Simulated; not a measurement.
# TaN/MgO/TiC: conductance against the thickness of the layer, part 4 of 8

Wanted: T(E), the conductance and its decay constant for TaN/MgO/TiC. The lower electrode is TaN rock salt(111), the upper one TiC rock salt(111); the barrier is MgO rock salt(111) (O and O faces). In the first transport cell, after relaxation, the nearest pair of electrode and barrier is Ta–O at 1.94 Å, along the normal, at the lower face and C–O at 1.33 Å, along the normal, at the upper one. All share a net of side 3.125 Å, which strains the lower electrode by +0.0 %, the upper one by +2.1 % and the barrier by +4.0 %, against typed lattice constants near PBE's. The first steps treat the bulk electrodes alone.

PBE DFT, plane waves, PAW files (the session's first sound run).

So far. Step 4 (Relaxing the interfaces): The largest force component on a free atom ends at 0.031 eV/Å. At one or more of this run's solves the program warned of density in the dipole ramp over its bound, where dipole, forces and levels can be off.

### Step 5. Transmission over a wide range of energy

This step: PBE DFT, plane waves, PAW files; ballistic transmission by layer matching between semi-infinite leads.

System of this step: TaN/MgO/TiC. The cell holds 37 atoms: 8 Ta, 7 N, 4 O, 3 Mg, 8 C and 7 Ti. Its edges and angles: a = 3.125 Å, b = 3.125 Å, c = 59.736 Å, α = 90.0°, β = 90.0°, γ = 120.0°. Regions: left electrode, 15 atoms (8 Ta and 7 N); barrier, 7 atoms (4 O and 3 Mg); right electrode, 15 atoms (8 C and 7 Ti). Vacuum lies along c.

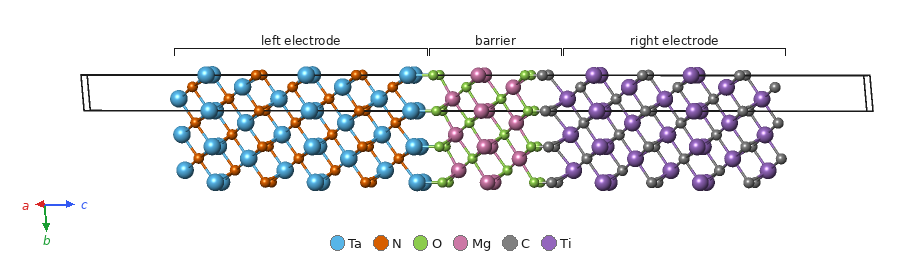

The cell of this step (tantalum blue, nitrogen orange, oxygen green, magnesium pink, carbon grey, titanium purple). 1×3×1 cells are drawn. Some periodic images of atoms are drawn too.

The relaxed core is set between ideal electrode layers (this cell holds 7 atomic planes between the electrodes; where that differs from the relaxed slab, whole periods were copied in or cut out without a new relaxation), which the solver continues as semi-infinite leads. A wide energy window on a coarse mesh (12×12) shows where the Fermi level lies against the barrier's bands; the projected density of states shows how far the metals' states reach in.

Contents of input.yaml:

```yaml
crystal:
  lattice:
    - [3.125, 0.0, 0.0]
    - [-1.5625, 2.7063293868, 0.0]
    - [0.0, 0.0, 59.7359195527]
  atoms:
    - { symbol: Ta, position: [0.33333333, 0.66666667, 0.1171824265] }
    - { symbol: "N", position: [0.66666667, 0.33333333, 0.1384938175] }
    - { symbol: Ta, position: [0.0, 0.0, 0.1598052086] }
    - { symbol: "N", position: [0.33333333, 0.66666667, 0.1811165996] }
    - { symbol: Ta, position: [0.66666667, 0.33333333, 0.2024279907] }
    - { symbol: "N", position: [0.0, 0.0, 0.2237393818] }
    - { symbol: Ta, position: [0.33333333, 0.66666667, 0.2450507728] }
    - { symbol: "N", position: [0.66666667, 0.33333333, 0.2663621639] }
    - { symbol: Ta, position: [0.0, 0.0, 0.2876735549] }
    - { symbol: "N", position: [0.33333333, 0.66666667, 0.308984946] }
    - { symbol: Ta, position: [0.66666667, 0.33333333, 0.3302963371] }
    - { symbol: "N", position: [0.0, 0.0, 0.3516077281] }
    - { symbol: Ta, position: [0.33333333, 0.66666667, 0.3729191192] }
    - { symbol: "N", position: [0.66666667, 0.33333333, 0.3942305102] }
    - { symbol: Ta, position: [0.0, 0.0, 0.4175589515] }
    - { symbol: O, position: [0.0, 0.0, 0.4499960384] }
    - { symbol: Mg, position: [0.33333333, 0.66666667, 0.4668285671] }
    - { symbol: O, position: [0.66666667, 0.33333333, 0.4883959491] }
    - { symbol: Mg, position: [0.0, 0.0, 0.5075149496] }
    - { symbol: O, position: [0.33333333, 0.66666667, 0.529048442] }
    - { symbol: Mg, position: [0.66666667, 0.33333333, 0.5483771871] }
    - { symbol: O, position: [0.0, 0.0, 0.5671553818] }
    - { symbol: C, position: [0.0, 0.0, 0.5893406258] }
    - { symbol: Ti, position: [0.33333333, 0.66666667, 0.6137534269] }
    - { symbol: C, position: [0.66666667, 0.33333333, 0.6344506689] }
    - { symbol: Ti, position: [0.0, 0.0, 0.655147911] }
    - { symbol: C, position: [0.33333333, 0.66666667, 0.675845153] }
    - { symbol: Ti, position: [0.66666667, 0.33333333, 0.6965423951] }
    - { symbol: C, position: [0.0, 0.0, 0.7172396371] }
    - { symbol: Ti, position: [0.33333333, 0.66666667, 0.7379368792] }
    - { symbol: C, position: [0.66666667, 0.33333333, 0.7586341212] }
    - { symbol: Ti, position: [0.0, 0.0, 0.7793313633] }
    - { symbol: C, position: [0.33333333, 0.66666667, 0.8000286053] }
    - { symbol: Ti, position: [0.66666667, 0.33333333, 0.8207258474] }
    - { symbol: C, position: [0.0, 0.0, 0.8414230894] }
    - { symbol: Ti, position: [0.33333333, 0.66666667, 0.8621203315] }
    - { symbol: C, position: [0.66666667, 0.33333333, 0.8828175735] }
kpoints:
  mp_grid: { grid: [12, 12, 1] }
scf:
  occupations: { method: fermi_dirac, width: 0.1 }
  max_iter: 150
hamiltonian:
  xc: pbe
output:
  transmission:
    kmesh: [12, 12]
    e_range: [-2, 3]
    de: 0.1
    leads: [[6, 8], [29, 31]]
  dos: { projected: true, e_range: [-6, 5], de: 0.05 }
  write_potential: true
  write_density: true
  volumetric_format: npy
  elf: true
```

Launch:

```console
dft run input.yaml --threads 4 --pin off --max-ram 12288MiB --backend cpu --events-out ev --progress --plain --runs-dir out
```

Numbers of over 12 decimals in the logs are rounded to 6 here.

Output:

```text
[...]
Crystal: 37 atoms, lattice volume = 505.203 Å³
Basis set: ecut = 420 eV, 9799 PW (Γ)
Bands: 192, of which v1, the nominal top of the filled ones, is band 155 counted from 1 (154 counted from 0)
Symmetry: 6 space group operations
[...]
k-points: 19 of 144 (time reversal used)
[...]
SCF iter   1: F=—  HF=-109718.024537 eV  |F-HF|=—  |Δ(HF+E_count)|=         —  Δρ=2.27e-2  dr2=3.25e2  ethr=1.77e-3  ⟨swp⟩=7.0  Hψ=16309  notcnv=0
[...]
SCF iter  12: F=-109716.936571 eV  HF=-109716.936571 eV  |F-HF|=5.39e-8  |Δ(HF+E_count)|=   7.28e-9  Δρ=2.56e-6  dr2=6.92e-8  ethr=3.24e-11  ⟨swp⟩=12.7  Hψ=11079  notcnv=0
SCF 1 converged in 12 iterations: F = -109716.936571 eV  dr2 = 6.92e-8
[...]
transmission: 101 of 1007 steps passed
transmission: 203 of 1007 steps passed
[...]
transmission: 1007 of 1007 steps passed
WARN: The output density's exchange-correlation potential varies sharply where the density is thin. Do not read a vacuum level from v_tot or v_xc, or from such a field of the output density. On a cell that repeats whose density bears no net charge and no dipole along the vacuum's axis use v_es (v_loc + v_h of the components); under efield.dipole_correction with no amplitude use v_es + v_field, which holds any externa [...]
SCF converged after 12 iterations
Free energy (F): -109716.936571 eV
[...]
Internal energy: -109716.497947 eV  (E = F + TS)
E sigma→0 (E₀):  -109716.717259 eV
Entropy (-TS):   -0.438624 eV (-11.855 meV/atom)
Fermi energy:    11.461994 eV
[...]
--- Band table (eV; the first three rows and the last of 19) ---
  k-point 0: bands = [... 151 lower, 11.1352, 11.1352, 11.1974, 11.3503, 11.3503, 11.5255, 11.6191, 11.6191, ... 33 higher]
  k-point 1: bands = [... 151 lower, 10.9294, 11.2149, 11.2268, 11.2622, 11.2997, 11.4255, 11.5433, 11.7578, ... 33 higher]
  k-point 2: bands = [... 151 lower, 10.8717, 10.9597, 11.1850, 11.2582, 11.2615, 11.4524, 11.5813, 11.6471, ... 33 higher]
  k-point 18: bands = [... 151 lower, 11.0431, 11.1085, 11.1909, 11.2413, 11.2589, 11.6382, 11.9334, 11.9875, ... 33 higher]
--- Transmission ---
  basis      : 73 plane waves across, 53 finite elements along
  points     : 19, standing for a mesh of 12 x 12
  energies   : 51 from -2.000000 to 3.000000 eV about the Fermi level, 0.100000 eV apart; the leads are filled to 0.000000 eV, and channels, transmission and decay are at 0.000000 eV
  crystal 0  : N1Ta1, at the sites [6, 8], period 2.5461 Å, over 17.82 Å; its Hamiltonian steps by up to 16.7 meV
    offset         : up to 0.0000 Å between an atom of the period and one for which it stands
    channels       : 1.875000e0 a spin
    conductance    : none, the energies end too early or step too widely for 300 K: set another output.transmission.e_range or a lower de, or, where they end at an eighth of basis.ecutwfc, a higher one
    slowest decay  : 0.0246 /Å at (0.3333, 0.3333)
  crystal 1  : Ti1C1, at the sites [29, 31], period 2.4727 Å, over 17.31 Å; its Hamiltonian steps by up to 28.0 meV: too much for a lead, lay more layers or, if its atoms are ordered, name the step of that order
[...]
channels       : 3.541667e-1 a spin
[...]
slowest decay  : 0.0233 /Å at (0.4167, 0.0833)
  junction   : crystal 0 to crystal 1, 17.31 to 43.99 Å
    transmission   : 4.900985e-5 a spin
[...]
```

Wall time 2.7 min (4 threads of Arm Neoverse V2, shared host); peak memory 3.5 GiB; 11 min of CPU time.

This run has no spin polarisation although its electron count is odd.

Numbers from this step:

```
free energy                                         : -109716.9366 eV
Fermi energy                                        : 11.46 eV
level to which the leads are filled                 : 0 eV from the Fermi level
transmission at the Fermi level (a spin, zone mean) : 4.90e-5
channels of the lower lead                          : 1.875
channels of the upper lead                          : 0.3542
potential step in the lower lead                    : 16.7 meV
potential step in the upper lead                    : 28 meV
```

One spin. The transmission, zone mean by energy, zero at the Fermi level:

```csv
energy (eV),"transmission, zone mean"
-2.000,1.0e-4
-1.500,8.1e-5
-1.000,1.5e-4
-0.500,8.1e-6
0.000,4.9e-5
0.500,4.6e-5
1.000,6.3e-5
1.500,3.7e-4
2.000,0.0288
2.500,0.0453
2.800,0.0512
3.000,0.0280
```

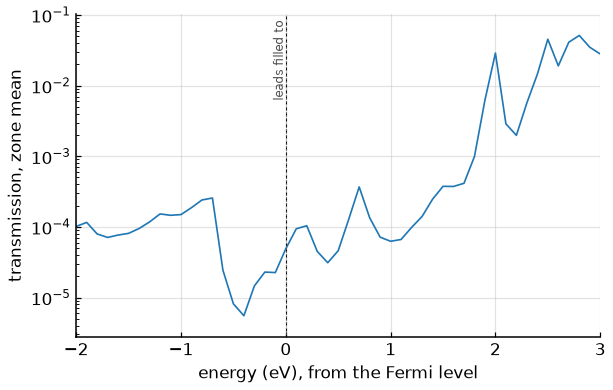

Transmission, zone mean, plotted against energy.

One spin. Table of open channels, zone mean by energy, zero at the Fermi level:

```csv
energy (eV),lower lead,upper lead
-2.0000,1.12,1.98
-1.8000,1.25,1.77
-1.5000,1.33,1.46
-1.3000,1.38,1.33
-1.0000,1.54,0.917
-0.8000,1.58,0.833
-0.5000,1.67,0.5
-0.3000,1.88,0.333
0.0000,1.88,0.354
0.2000,1.97,0.5
0.5000,1.72,0.583
0.7000,2.14,0.861
1.0000,2.43,0.965
1.2000,2.51,1.09
1.5000,2.94,1.30
1.7000,2.94,1.30
2.0000,3.31,1.56
2.2000,2.83,1.68
2.5000,2.5,1.85
2.7000,2.21,2.26
3.0000,2.29,1.69
```

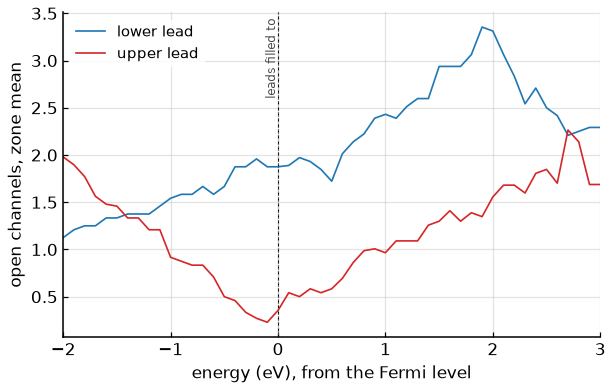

Open channels, zone mean, plotted against energy.

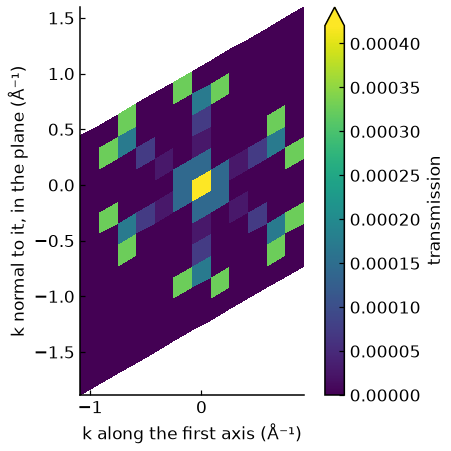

Transmission over k1 and k2. At 0.0000 eV from the Fermi level.

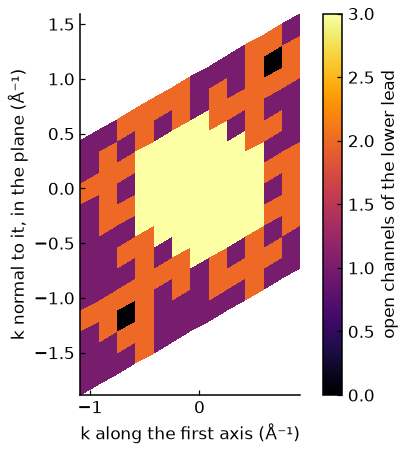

Open channels of the lower lead over k1 and k2. At 0.0000 eV from the Fermi level.

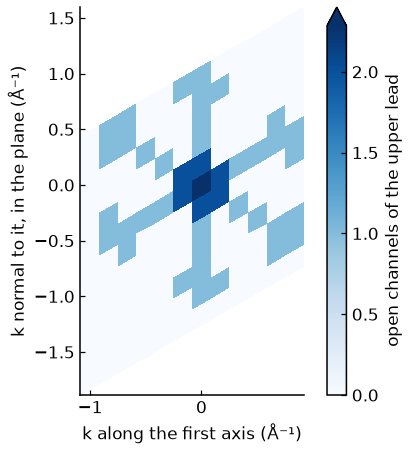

Open channels of the upper lead over k1 and k2. At 0.0000 eV from the Fermi level.

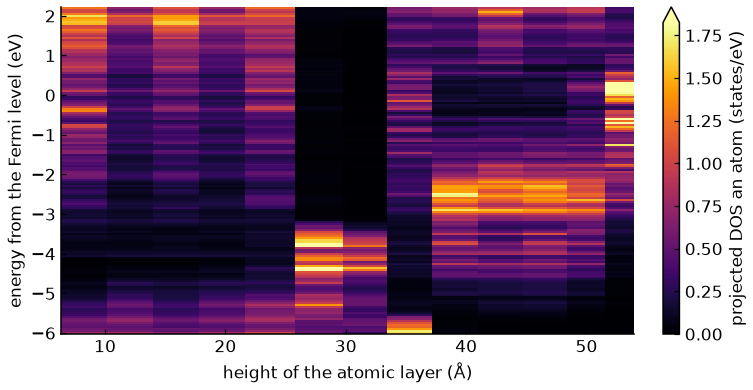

Projected DOS an atom over height of the atomic layer and energy from the Fermi level. Layers: Ta N Ta N Ta N Ta N Ta N Ta N Ta N Ta O Mg O Mg O Mg O C Ti C Ti C Ti C Ti C Ti C Ti C Ti C; projections on atoms miss part of the total, and the computed bands can run out at the top of the range; a column is the mean of 3 neighbouring layers, the last of those left over.

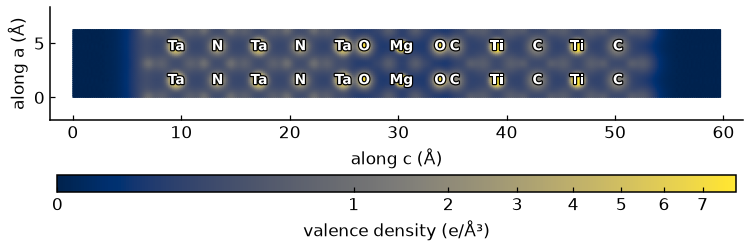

Valence density in the ca plane at fractional y = 0.000, with atoms of Ta and N and O and Mg and C and Ti within 0.2 Å of it. It is the smooth field of the valence electrons, not physical close to the nuclei. The map starts off the cell's origin, so that atoms lie inside it. The colour scale is stretched toward low values.

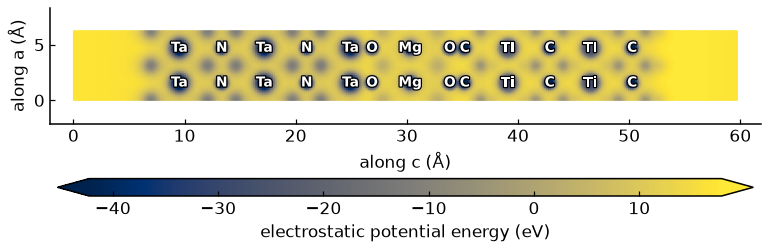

Electrostatic potential energy in the ca plane at fractional y = 0.000, with atoms of Ta and N and O and Mg and C and Ti within 0.2 Å of it. With pseudopotentials it is smooth inside the atoms' cores, unlike the true potential. The map starts off the cell's origin, so that atoms lie inside it.

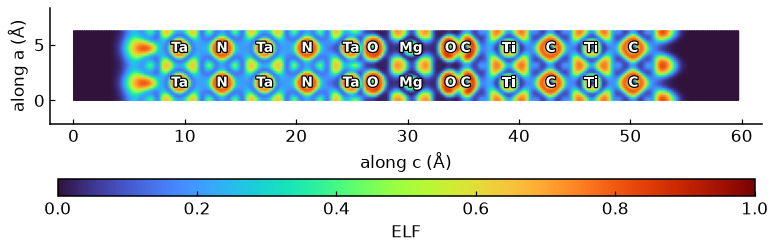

ELF in the ca plane at fractional y = 0.000, with atoms of Ta and N and O and Mg and C and Ti within 0.2 Å of it. It is the smooth field of the valence electrons, not physical close to the nuclei. The map starts off the cell's origin, so that atoms lie inside it.

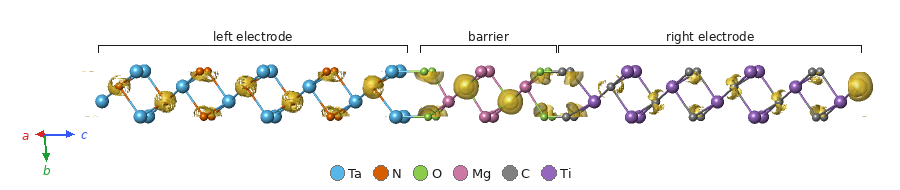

Surface of ELF = 0.8.

At the Fermi level the transmission is 4.9e-5, as a zone mean for one spin on this coarse mesh. At the Fermi level the layers of this cell's barrier hold from 0.0012 to 0.35 states an eV and atom. In the worse lead the potential repeats within 28 meV, which the program flags as too much for a lead, so G carries that doubt.

(Continued in part 5 of 8.)

[Logs are printed without paths, hosts, clocks, repeated set-up lines and the standing remarks that a program may print on its own settings, such as how far it seeks lower states.]

[Hosts, paths, dates, database ids (printed as entryN), source tags and the programs' standing remarks are cut or masked in the printed files.]
